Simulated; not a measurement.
Single-point calculation, with input and output: Ca₈Ti₉O₂₄ (part 1 of 2)

- system: Ca₈Ti₉O₂₄ (defect cell, 41 atoms in the cell)
- method: DFT, HSE06, PAW, plane waves (unnamed code)

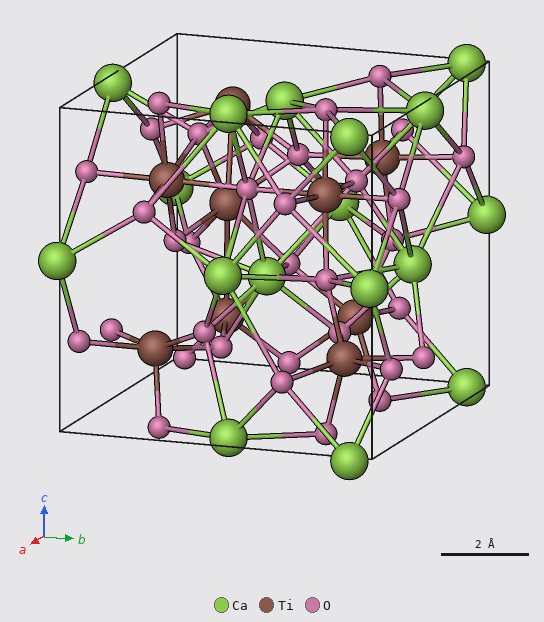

*The structure as given in the input (ball-and-stick view of the cell of the calculation, seen slightly off an axis).*

**Input**
```yaml
crystal:
  lattice:
    - [7.682614, 0.000000, 0.000000]
    - [0.000000, 7.682614, 0.000000]
    - [0.000000, 0.000000, 7.682614]
  atoms:
    - { symbol: Ca, position: [0.013899, 0.932891, 0.992200] }
    - { symbol: Ca, position: [0.013381, 0.996965, 0.529584] }
    - { symbol: Ca, position: [0.929576, 0.514077, 0.008833] }
    - { symbol: Ca, position: [0.004572, 0.523922, 0.526746] }
    - { symbol: Ca, position: [0.479241, 0.973990, 0.955225] }
    - { symbol: Ca, position: [0.473512, 0.932468, 0.475895] }
    - { symbol: Ca, position: [0.489548, 0.528743, 0.949965] }
    - { symbol: Ca, position: [0.599399, 0.512834, 0.432158] }
    - { symbol: Ti, position: [0.306757, 0.273287, 0.222304] }
    - { symbol: Ti, position: [0.198030, 0.252350, 0.848159] }
    - { symbol: Ti, position: [0.244901, 0.662818, 0.237541] }
    - { symbol: Ti, position: [0.243263, 0.748564, 0.736815] }
    - { symbol: Ti, position: [0.749957, 0.211876, 0.217503] }
    - { symbol: Ti, position: [0.735383, 0.243533, 0.737348] }
    - { symbol: Ti, position: [0.749611, 0.817433, 0.237741] }
    - { symbol: Ti, position: [0.744913, 0.754191, 0.737033] }
    - { symbol: Ti, position: [0.362780, 0.297621, 0.585710] }
    - { symbol: O, position: [0.232551, 0.111407, 0.062090] }
    - { symbol: O, position: [0.272615, 0.752137, 0.995098] }
    - { symbol: O, position: [0.217869, 0.772001, 0.479582] }
    - { symbol: O, position: [0.802119, 0.243925, 0.989160] }
    - { symbol: O, position: [0.611322, 0.223651, 0.520040] }
    - { symbol: O, position: [0.730247, 0.751080, 0.996283] }
    - { symbol: O, position: [0.764793, 0.765673, 0.480362] }
    - { symbol: O, position: [0.274946, 0.461327, 0.392587] }
    - { symbol: O, position: [0.987734, 0.265773, 0.697363] }
    - { symbol: O, position: [0.001078, 0.712306, 0.213946] }
    - { symbol: O, position: [0.993877, 0.719728, 0.763396] }
    - { symbol: O, position: [0.527946, 0.339413, 0.181936] }
    - { symbol: O, position: [0.467448, 0.245747, 0.818477] }
    - { symbol: O, position: [0.496360, 0.707247, 0.250951] }
    - { symbol: O, position: [0.493612, 0.759970, 0.723200] }
    - { symbol: O, position: [0.265551, 0.138073, 0.427796] }
    - { symbol: O, position: [0.214939, 0.998662, 0.754693] }
    - { symbol: O, position: [0.203864, 0.435321, 0.068747] }
    - { symbol: O, position: [0.256867, 0.485394, 0.727415] }
    - { symbol: O, position: [0.592556, 0.012001, 0.222082] }
    - { symbol: O, position: [0.762561, 0.997186, 0.747838] }
    - { symbol: O, position: [0.848332, 0.406705, 0.307920] }
    - { symbol: O, position: [0.725478, 0.497644, 0.729832] }
    - { symbol: O, position: [0.903213, 0.025628, 0.258447] }
  symmetry: { detect: false }
kpoints:
  mp_grid: { grid: [1, 1, 1], shift: [0.25, 0.25, 0.25] }
hamiltonian:
  xc: hse06
scf:
  occupations: { method: fermi_dirac, width: 0.01 }
output:
  forces: true
  eigenvalues: true
  populations: true
  eigenstates: { kpoints: [[0.25, 0.25, 0.25]], e_range: [-6.0, 6.0], localisation: true }
```

Run as:
```bash
dft run in.yaml --threads 8 --pin off --max-ram 13300MiB --runs-dir r --events-out ev --progress --plain
```

**What the program printed**
```
Pseudopotentials: kind: paw
Functional definition: HSE06
  parameter a = 0.25
  parameter omega = 0.11/bohr
  exchange = pbe_x - a*pbe_x_sr(omega) + a*exact_x_sr(omega)
  correlation = pbe_c
Crystal: 41 atoms, lattice volume = 453.448 Å³
Basis set: ecut = 420 eV, 8829 PW (Γ), exchange–correlation on 108×108×108 points (8 copies of the dense FFT grid, shifted against one another)
Bands: 207, of which v1, the nominal top of the filled ones, is band 166 counted from 1 (165 counted from 0)
Symmetry: 1 space group operations
k-points: 1
Non-local potential: Ca, projectors of the file, l = 0: 3, l = 1: 2, l = 2: 2
Non-local potential: Ti, projectors of the file, l = 0: 3, l = 1: 2, l = 2: 3, l = 3: 1
Non-local potential: O, projectors of the file, l = 0: 2, l = 1: 2, l = 2: 1
PAW form: soft (Blöchl's): semilocal exchange-correlation on the pseudo side does not see the compensation charge
PAW frozen core: Ca, regenerated for the run's functional, and the local potential with it (the file was generated under x = pbe(κ = 0.804, μ = 0.2195149727645171), c = pbe(β = 0.06672455060314922))
PAW frozen core: Ti, regenerated for the run's functional, and the local potential with it (the file was generated under x = pbe(κ = 0.804, μ = 0.2195149727645171), c = pbe(β = 0.06672455060314922))
PAW frozen core: O, regenerated for the run's functional, and the local potential with it (the file was generated under x = pbe(κ = 0.804, μ = 0.2195149727645171), c = pbe(β = 0.06672455060314922))
PAW one-centre angular grid: Ca, 110 points (default); XC on 64 Gauss nodes
PAW one-centre angular grid: Ti, 590 points (default); XC on 64 Gauss nodes
PAW one-centre angular grid: O, 110 points (default); XC on 96 Gauss nodes
Initial density: superposition of atomic densities (neutral atoms: chi_scale 0, normalization atom), corrected by the library's trained network
Initial wavefunctions: pseudopotential atomic-orbital guess
Functional: x = pbe(κ = 0.804, μ = 0.2195149727645171), c = pbe(β = 0.06672455060314922), warm-up for x = pbe(κ = 0.804, μ = 0.2195149727645171) + 0.25 (exact − pbe) at short range (hse, ω = 0.20786987370883472 Å⁻¹), c = pbe(β = 0.06672455060314922); HSE06 as pw.x's `hse` composes it (authors' and Libxc's form: `xc: wpbeh`)
SCF iter   1: F=—  HF=-50710.635388 eV  |F-HF|=—  |Δ(HF+E_count)|=         —  Δρ=1.18e-2  dr2=1.06e0  ethr=1.77e-3  ⟨swp⟩=20.0  Hψ=1002  notcnv=1
preconditioner: auto → none  [insulator: Δε(μ)=0.079 eV  Ē_g=12.981 eV  σ=0.010 eV  W_gap=0.96  n_scr=146 (ndim 8)  ℏωp=27.2 eV  f_vac=0.019  D(μ)=7.37/eV (n_scr^D=32)]
SCF iter   2: F=—  HF=-50712.203727 eV  |F-HF|=—  |Δ(HF+E_count)|=    1.57e0  Δρ=3.83e-2  dr2=1.69e1  ethr=3.20e-4  ⟨swp⟩=9.0  Hψ=671  notcnv=0  recentre
SCF iter   3: F=—  HF=-50710.604054 eV  |F-HF|=—  |Δ(HF+E_count)|=    1.60e0  Δρ=1.15e-2  dr2=1.24e0  ethr=3.20e-4  ⟨swp⟩=8.0  Hψ=661  notcnv=0
SCF iter   4: F=—  HF=-50710.565782 eV  |F-HF|=—  |Δ(HF+E_count)|=   3.83e-2  Δρ=1.04e-2  dr2=7.68e-1  ethr=3.20e-4  ⟨swp⟩=5.0  Hψ=430  notcnv=0  defer=7
iter 5 solved again at ethr=1.28e-5 eV; its pass at ethr=2.31e-4 eV (dr2=4.26e-2 eV) is discarded
SCF iter   5: F=—  HF=-50710.536347 eV  |F-HF|=—  |Δ(HF+E_count)|=   2.94e-2  Δρ=4.63e-3  dr2=4.28e-2  ethr=1.28e-5  ⟨swp⟩=10.0  Hψ=953  notcnv=0  defer=1
SCF iter   6: F=—  HF=-50710.533267 eV  |F-HF|=—  |Δ(HF+E_count)|=   3.08e-3  Δρ=3.63e-3  dr2=2.73e-2  ethr=1.28e-5  ⟨swp⟩=5.0  Hψ=421  notcnv=0  defer=1
SCF iter   7: F=—  HF=-50710.537986 eV  |F-HF|=—  |Δ(HF+E_count)|=   4.72e-3  Δρ=3.65e-3  dr2=1.09e-1  ethr=8.23e-6  ⟨swp⟩=8.0  Hψ=531  notcnv=0  defer=1  recentre
SCF iter   8: F=—  HF=-50710.531641 eV  |F-HF|=—  |Δ(HF+E_count)|=   6.35e-3  Δρ=2.44e-3  dr2=1.08e-2  ethr=8.23e-6  ⟨swp⟩=8.0  Hψ=512  notcnv=0  defer=1
SCF iter   9: F=—  HF=-50710.533895 eV  |F-HF|=—  |Δ(HF+E_count)|=   2.25e-3  Δρ=1.50e-3  dr2=1.89e-2  ethr=3.26e-6  ⟨swp⟩=8.0  Hψ=560  notcnv=0  defer=1
SCF iter  10: F=—  HF=-50710.532120 eV  |F-HF|=—  |Δ(HF+E_count)|=   1.77e-3  Δρ=6.75e-4  dr2=1.44e-3  ethr=3.26e-6  ⟨swp⟩=5.0  Hψ=457  notcnv=0  defer=14
SCF iter  11: F=—  HF=-50710.532150 eV  |F-HF|=—  |Δ(HF+E_count)|=   2.94e-5  Δρ=4.99e-4  dr2=6.13e-4  ethr=4.33e-7  ⟨swp⟩=6.0  Hψ=445  notcnv=0  defer=4
SCF iter  12: F=—  HF=-50710.532187 eV  |F-HF|=—  |Δ(HF+E_count)|=   3.73e-5  Δρ=3.02e-4  dr2=1.89e-4  ethr=1.85e-7  ⟨swp⟩=5.0  Hψ=385  notcnv=0  defer=1
SCF iter  13: F=—  HF=-50710.532242 eV  |F-HF|=—  |Δ(HF+E_count)|=   5.50e-5  Δρ=1.63e-4  dr2=1.27e-4  ethr=5.69e-8  ⟨swp⟩=4.0  Hψ=380  notcnv=0  defer=1
SCF iter  14: F=—  HF=-50710.532256 eV  |F-HF|=—  |Δ(HF+E_count)|=   1.44e-5  Δρ=1.43e-4  dr2=1.40e-4  ethr=3.84e-8  ⟨swp⟩=3.0  Hψ=376  notcnv=0
SCF iter  15: F=—  HF=-50710.532253 eV  |F-HF|=—  |Δ(HF+E_count)|=   3.21e-6  Δρ=6.97e-5  dr2=1.85e-5  ethr=3.84e-8  ⟨swp⟩=2.0  Hψ=374  notcnv=0
SCF iter  16: F=—  HF=-50710.532254 eV  |F-HF|=—  |Δ(HF+E_count)|=   7.03e-7  Δρ=6.25e-5  dr2=1.62e-5  ethr=5.57e-9  ⟨swp⟩=3.0  Hψ=377  notcnv=0
SCF iter  17: F=—  HF=-50710.532254 eV  |F-HF|=—  |Δ(HF+E_count)|=   3.71e-7  Δρ=3.72e-5  dr2=3.92e-6  ethr=4.89e-9  ⟨swp⟩=2.0  Hψ=374  notcnv=0
SCF iter  18: F=—  HF=-50710.532254 eV  |F-HF|=—  |Δ(HF+E_count)|=   2.61e-7  Δρ=1.87e-5  dr2=1.76e-6  ethr=1.18e-9  ⟨swp⟩=3.0  Hψ=377  notcnv=0
SCF iter  19: F=—  HF=-50710.532254 eV  |F-HF|=—  |Δ(HF+E_count)|=   4.52e-8  Δρ=1.08e-5  dr2=6.56e-7  ethr=5.31e-10  ⟨swp⟩=3.0  Hψ=377  notcnv=0
Initial density: handed on by an earlier stage of this run
Initial wavefunctions: those handed on with the density
Functional: x = pbe(κ = 0.804, μ = 0.2195149727645171) + 0.25 (exact − pbe) at short range (hse, ω = 0.20786987370883472 Å⁻¹), c = pbe(β = 0.06672455060314922); HSE06 as pw.x's `hse` composes it (authors' and Libxc's form: `xc: wpbeh`)
Exchange kernel: α = 0.2500, screened, ω = 0.2079 Å⁻¹, Wigner–Seitz truncation, v(0) = 752.4712 eV·Å³, q-mesh 1×1×1, nearest image of the exchange supercell L = 7.68 Å, pair-density grid 40×40×40, without the augmentation charges, whose exchange is taken in its separable form (sized by the pseudopotential files, 54×54×54 at the most)
Frozen-core exchange: fock
eigensolver tolerance schedule calibrated: the retry pair's looser diagonalisation under-reported the residual by θ = 0.24 (0.12/decade); ethr = c·dr2/N_el runs at the constant in force after the calibration composes with the one it found (an armed cap, an earlier calibration), c = 6.9e-2
preconditioner: auto → none  [insulator: Δε(μ)=0.459 eV  Ē_g=15.918 eV  σ=0.010 eV  W_gap=1.00  n_scr=146 (ndim 8)  ℏωp=27.2 eV  f_vac=0.020  D(μ)=0.00/eV (n_scr^D=0)]
hybrid outer 1: dexx = +2.352e-1 eV, tail = 1.13e-1 eV
preconditioner: auto → none  [insulator: Δε(μ)=0.544 eV  Ē_g=15.426 eV  σ=0.010 eV  W_gap=1.00  n_scr=146 (ndim 8)  ℏωp=27.2 eV  f_vac=0.022  D(μ)=0.00/eV (n_scr^D=0)]
hybrid outer 2: dexx = +2.279e-2 eV, tail = 7.70e-3 eV, Δε = 1.87e-1 eV (about 2.19e-2 eV left of the loop's levels), ΔF = 1.99e-1 eV/Å (tail 2.27e-1)
preconditioner: auto → none  [insulator: Δε(μ)=0.566 eV  Ē_g=15.384 eV  σ=0.010 eV  W_gap=1.00  n_scr=146 (ndim 8)  ℏωp=27.2 eV  f_vac=0.022  D(μ)=0.00/eV (n_scr^D=0)]
Mixer restart at iter 6: flushing history
hybrid outer 3: dexx = +1.080e-2 eV, tail = 2.59e-3 eV, Δε = 2.75e-2 eV (about 3.39e-3 eV left of the loop's levels), ΔF = 5.80e-2 eV/Å (tail 1.28e-1)
preconditioner: auto → none  [insulator: Δε(μ)=0.562 eV  Ē_g=15.383 eV  σ=0.010 eV  W_gap=1.00  n_scr=146 (ndim 8)  ℏωp=27.2 eV  f_vac=0.022  D(μ)=0.00/eV (n_scr^D=0)]
SCF iter   6: F=—  HF=-50708.728814 eV  |F-HF|=—  |Δ(HF+E_count)|=   6.69e-7  Δρ=2.15e-5  dr2=4.31e-6  ethr=1.99e-10  ⟨swp⟩=8.0  Hψ=521  notcnv=0
SCF iter   7: F=—  HF=-50708.728814 eV  |F-HF|=—  |Δ(HF+E_count)|=   4.79e-7  Δρ=6.96e-6  dr2=2.39e-7  ethr=1.99e-10  ⟨swp⟩=7.0  Hψ=496  notcnv=0  defer=1
SCF iter   8: F=—  HF=-50708.728814 eV  |F-HF|=—  |Δ(HF+E_count)|=   2.76e-8  Δρ=3.93e-6  dr2=5.98e-8  ethr=6.58e-11  ⟨swp⟩=5.0  Hψ=406  notcnv=0  defer=3
SCF iter   9: F=—  HF=-50708.728814 eV  |F-HF|=—  |Δ(HF+E_count)|=  7.49e-10  Δρ=2.58e-6  dr2=3.08e-8  ethr=1.63e-11  ⟨swp⟩=6.0  Hψ=436  notcnv=0  defer=3
SCF iter  10: F=—  HF=-50708.728814 eV  |F-HF|=—  |Δ(HF+E_count)|=   6.29e-9  Δρ=1.80e-6  dr2=2.20e-8  ethr=7.83e-12  ⟨swp⟩=6.0  Hψ=409  notcnv=0  defer=3
SCF iter  11: F=—  HF=-50708.728814 eV  |F-HF|=—  |Δ(HF+E_count)|=  6.18e-10  Δρ=9.33e-7  dr2=3.74e-9  ethr=5.71e-12  ⟨swp⟩=6.0  Hψ=399  notcnv=0  defer=3
SCF iter  12: F=—  HF=-50708.728814 eV  |F-HF|=—  |Δ(HF+E_count)|=   4.05e-9  Δρ=8.81e-7  dr2=8.72e-9  ethr=4.43e-12 (applied; sched 1.00e-12)  ⟨swp⟩=6.0  Hψ=388  notcnv=0
SCF iter  13: F=—  HF=-50708.728814 eV  |F-HF|=—  |Δ(HF+E_count)|=  8.00e-11  Δρ=4.07e-7  dr2=1.63e-9  ethr=4.31e-12 (applied; sched 1.00e-12)  ⟨swp⟩=5.0  Hψ=378  notcnv=0
SCF iter  14: F=—  HF=-50708.728814 eV  |F-HF|=—  |Δ(HF+E_count)|=  9.68e-10  Δρ=3.65e-7  dr2=9.82e-10  ethr=4.35e-12 (applied; sched 1.00e-12)  ⟨swp⟩=6.0  Hψ=381  notcnv=0
SCF iter  15: F=—  HF=-50708.728814 eV  |F-HF|=—  |Δ(HF+E_count)|=  3.93e-10  Δρ=2.85e-7  dr2=3.55e-10  ethr=4.31e-12 (applied; sched 1.00e-12)  ⟨swp⟩=6.0  Hψ=378  notcnv=0
```

Time and hardware: the HSE06 single point behind this (41 atoms in its input) needed 2.5 min (wall time) on 8 threads of Intel Xeon Platinum 8259CL. The host was shared, and the unnamed code was a development build.
